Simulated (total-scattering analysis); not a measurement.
# Which pairs make the peaks of G(r)? The case of liquid CdTe

600 atoms of liquid CdTe at 1800 K were simulated by classical molecular dynamics, Stillinger-Weber Cd-Te potential (Wang, Stroud and Markworth, Phys. Rev. B 40, 3129 (1989)). The density is 5.60 g/cm³, the mean pressure 1.6 GPa at fixed volume. All curves are averages over 8.4 ps. How it was made: 600 atoms placed at random at 5.6 g/cm³, melted at 2500 K for 8 ps, cooled at 50 K/ps. Whether it lies above its melting point isn't tested.

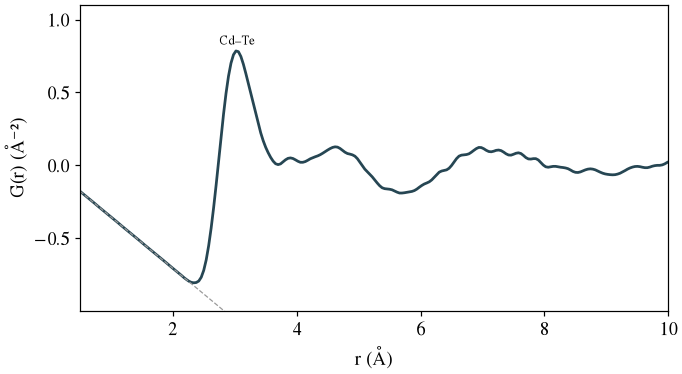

Here the peak at 3.03 Å comes mainly from Cd–Te pairs. At small r no two atoms meet, and G(r) follows −4πρ₀r (dashed) with ρ₀ = 0.0281 atoms per Å³. Measured curves are checked by that slope. The curve includes the broadening of a measurement up to Q = 30 Å⁻¹ with a Lorch window. It is the one for X-rays.

Run time: 1.9 min on 1 thread of Arm Neoverse V1, shared host (LAMMPS, dynamics of 76120 steps in all, CdTe, 600 atoms).
